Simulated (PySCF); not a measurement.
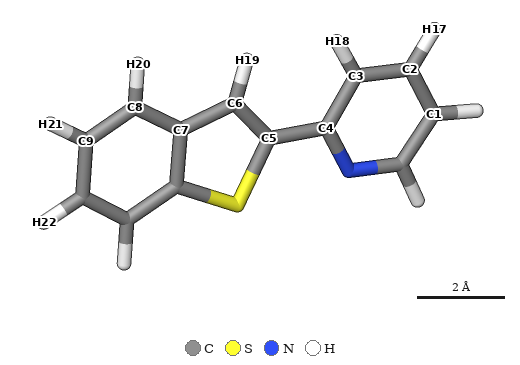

*The input geometry (stick view, seen at a tilt; atoms are numbered from 1 in the order of the input).*

Bond lengths as drawn: C–C 1.37 to 1.46 Å, C–H 1.09 to 1.10 Å, C–N 1.33 to 1.34 Å and C–S 1.74 to 1.75 Å.

## C₁₃H₉NS: NMR shielding calculation

The run: NMR shielding calculation of C₁₃H₉NS, SMILES c1ccc(-c2cc3ccccc3s2)nc1. Method and program: GIAO PBE/pcSseg-1 NMR shielding, non-relativistic, gas phase (PySCF 2.14.0).

The geometry comes from this level: PBE0-D3(BJ)/def2-SVP. Figures and captions count atoms from 1; the log counts them from 0 in places.

### Input file
```
{"job": {"kind": "nmr", "xc": "PBE", "basis": "pcSseg-1", "pop": false}, "charge": 0, "multiplicity": 1}
C     -4.590195    -0.102908    -0.348875
C     -3.946974    -1.314659    -0.596000
C     -2.562337    -1.375464    -0.512362
C     -1.856336    -0.208110    -0.180532
C     -0.399068    -0.181552    -0.071134
C      0.511806    -1.185718    -0.261376
C      1.862611    -0.760272    -0.060252
C      3.058041    -1.495311    -0.165586
C      4.268426    -0.867534     0.076068
C      4.315028     0.494298     0.425502
C      3.151559     1.242184     0.536140
C      1.926836     0.612098     0.292011
S      0.349375     1.334086     0.363895
N     -2.478672     0.952570     0.056295
C     -3.801464     1.000875    -0.025997
H     -5.676616    -0.012353    -0.404060
H     -4.521556    -2.208035    -0.852402
H     -2.033481    -2.310926    -0.700037
H      0.240901    -2.205069    -0.538844
H      3.023280    -2.553396    -0.436490
H      5.199092    -1.433767    -0.004334
H      5.280310     0.970535     0.612402
H      3.190392     2.299520     0.806942
H     -4.265400     1.973109     0.176404
```

The first line tells a small driver script what to run in PySCF; the rest is the geometry in Å.

Hardware: 8 threads of Intel Xeon (Granite Rapids), 32 GiB of memory available, shared host.

### What the program printed
```
coarse grid: 22384 points
cycle   1  E = -952.5787285052  dE =  2.379e+00  |g| = 6.435e-01  |ddm| = 5.654e+00
cycle   2  E = -952.4003463285  dE =  1.784e-01  |g| = 1.028e+00  |ddm| = 2.134e+00
cycle   3  E = -952.6666191204  dE = -2.663e-01  |g| = 2.959e-01  |ddm| = 1.565e+00
cycle   4  E = -952.6930211974  dE = -2.640e-02  |g| = 9.244e-02  |ddm| = 5.015e-01
cycle   5  E = -952.6948745392  dE = -1.853e-03  |g| = 4.332e-02  |ddm| = 1.337e-01
cycle   6  E = -952.6952787607  dE = -4.042e-04  |g| = 1.328e-02  |ddm| = 6.136e-02
cycle   7  E = -952.6953114854  dE = -3.272e-05  |g| = 6.943e-03  |ddm| = 2.387e-02
cycle   8  E = -952.6953240207  dE = -1.254e-05  |g| = 1.261e-03  |ddm| = 7.875e-03
cycle   9  E = -952.6953243820  dE = -3.613e-07  |g| = 5.570e-04  |ddm| = 1.857e-03
final grid: 216792 points
cycle  10  E = -952.8185804693  dE = -4.119e-05  |g| = 1.728e-02  |ddm| = 1.015e-01
cycle  11  E = -952.8183879148  dE =  1.926e-04  |g| = 3.099e-02  |ddm| = 6.321e-02
cycle  12  E = -952.8186460973  dE = -2.582e-04  |g| = 6.963e-03  |ddm| = 4.845e-02
cycle  13  E = -952.8186609534  dE = -1.486e-05  |g| = 1.769e-03  |ddm| = 1.074e-02
cycle  14  E = -952.8186617391  dE = -7.857e-07  |g| = 4.825e-04  |ddm| = 2.199e-03
cycle  15  E = -952.8186617875  dE = -4.842e-08  |g| = 1.959e-04  |ddm| = 7.513e-04
cycle  16  E = -952.8186617978  dE = -1.033e-08  |g| = 5.215e-05  |ddm| = 2.849e-04
cycle  17  E = -952.8186617983  dE = -4.536e-10  |g| = 3.376e-05  |ddm| = 8.956e-05
cycle  18  E = -952.8186617986  dE = -3.154e-10  |g| = 8.171e-06  |ddm| = 4.171e-05
```

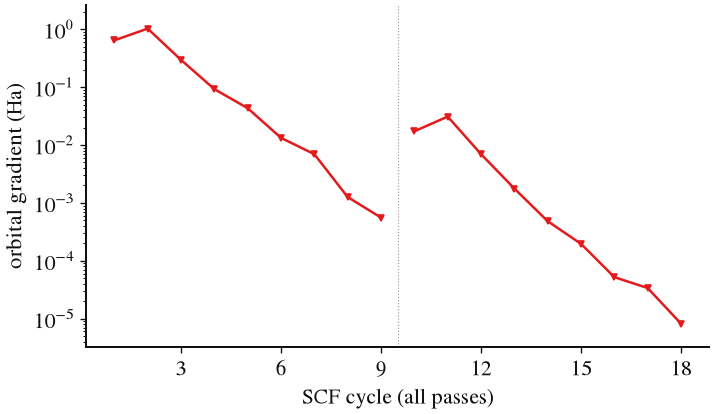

*Convergence of the self-consistent field: orbital gradient against the SCF cycle. The dotted line marks the change from a coarse to the final integration grid.*

The first 9 cycles use a coarse grid, the final grid takes over at cycle 10, and the field converges after 18 cycles in all.

```
converged SCF energy = -952.8186617986

GIAO shielding tensors (ppm)
atom      isotropic    diamagn.    paramagn.     s11        s22        s33       span
  0 C       55.018     257.723    -202.705    -51.455     49.076    167.434    218.889
  1 C       41.994     249.920    -207.926    -68.384     23.221    171.145    239.529
  2 C       59.863     255.945    -196.082    -39.976     52.050    167.515    207.491
  3 C       26.502     243.995    -217.493    -64.889      8.740    135.654    200.543
  4 C       25.960     265.580    -239.620    -34.749     24.279     88.349    123.098
  5 C       58.652     251.231    -192.579    -10.986     50.182    136.761    147.747
  6 C       37.464     254.833    -217.370    -33.463      5.108    140.746    174.209
  7 C       53.281     246.895    -193.614    -42.343     40.914    161.272    203.616
  8 C       53.249     253.176    -199.927    -50.976     41.246    169.478    220.454
  9 C       52.600     252.427    -199.827    -50.227     40.810    167.218    217.444
 10 C       54.932     247.191    -192.260    -43.128     42.689    165.234    208.362
 11 C       33.374     265.716    -232.342    -31.282     -5.227    136.632    167.915
 12 S      285.122    1059.522    -774.400    178.878    330.915    345.572    166.694
 13 N      -79.223     329.994    -409.217   -354.895   -139.417    256.642    611.538
 14 C       27.540     246.870    -219.330    -76.053     24.063    134.610    210.663
 15 H       24.285      26.836      -2.551     21.985     24.046     26.823      4.838
 16 H       23.647      28.106      -4.458     20.492     23.649     26.802      6.310
 17 H       23.496      34.640     -11.144     18.516     22.633     29.339     10.823
 18 H       23.522      35.525     -12.003     18.590     24.829     27.146      8.556
 19 H       23.450      31.401      -7.951     18.710     23.981     27.659      8.949
 20 H       23.923      26.956      -3.033     20.170     24.895     26.704      6.534
 21 H       23.939      26.944      -3.005     20.090     24.959     26.769      6.679
 22 H       23.443      31.139      -7.696     18.482     23.643     28.204      9.723
 23 H       22.597      28.111      -5.515     18.395     23.159     26.236      7.840
```

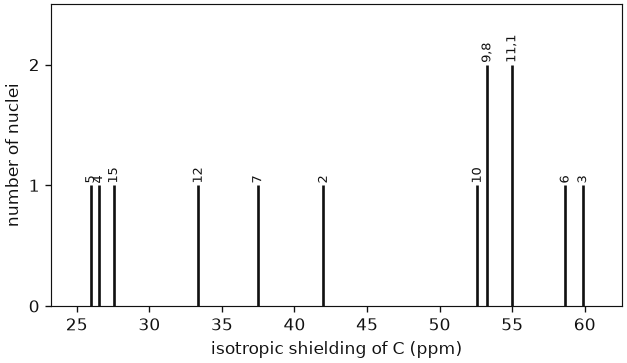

*Isotropic shieldings of the carbon nuclei in this fixed geometry, labelled by atom number; shielding grows to the right, so chemical shift grows to the left.*

The least shielded is C5 (26.0 ppm), the most shielded C3 (59.9 ppm).

### Key numbers

```json
{"quantity": "outcome", "value": "converged"}
{"quantity": "total energy", "value": "−952.818662 hartree"}
{"quantity": "HOMO", "value": "−5.37 eV"}
{"quantity": "LUMO", "value": "−2.48 eV"}
{"quantity": "dipole moment", "value": "2.33 D"}
{"quantity": "isotropic shielding, C", "value": "26.0 to 59.9 ppm"}
{"quantity": "isotropic shielding, S", "value": "285.1 ppm"}
{"quantity": "isotropic shielding, N", "value": "−79.2 ppm"}
{"quantity": "isotropic shielding, H", "value": "22.6 to 24.3 ppm"}
{"quantity": "wall time", "value": "32 s (CPU time 2.6 min)"}
{"quantity": "peak memory", "value": "4.6 GiB"}
```
